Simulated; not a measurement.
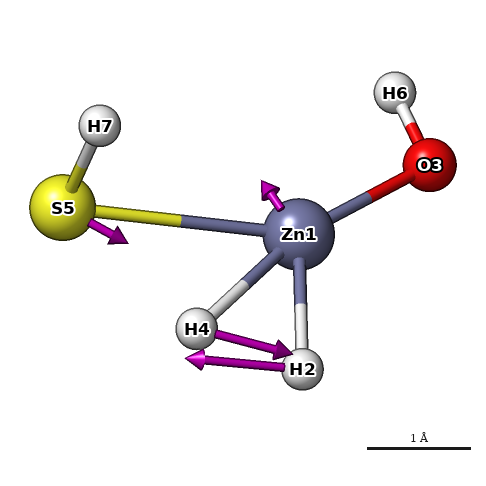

Arrows show the forces on the atoms, 1 Å of arrow for 1 eV/Å; forces under a tenth of the largest aren't drawn. Level of theory: PBE0-D4/def2-SVP.

On which atom is the force largest, and how large is it?

On H2: 1.02 eV/Å.

List the force components in the frame of the picture (x right, y up, z towards the viewer), in eV/Å.

| atom | Fx | Fy | Fz |
| --- | --- | --- | --- |
| Zn1 | −0.20 | 0.29 | −0.13 |
| H2 | −0.98 | 0.09 | 0.28 |
| O3 | −0.01 | 0.01 | −0.03 |
| H4 | 0.77 | −0.20 | −0.11 |
| S5 | 0.39 | −0.21 | 0.02 |
| H6 | 0.03 | 0.02 | −0.01 |
| H7 | 0.00 | 0.01 | −0.01 |

Run time: a run of the PBE0-D4/def2-SVP calculation behind this (7 atoms in its input) needed 31 s on 4 threads of Arm Neoverse V1. The host was shared, so the time is rough. The program was a development build.
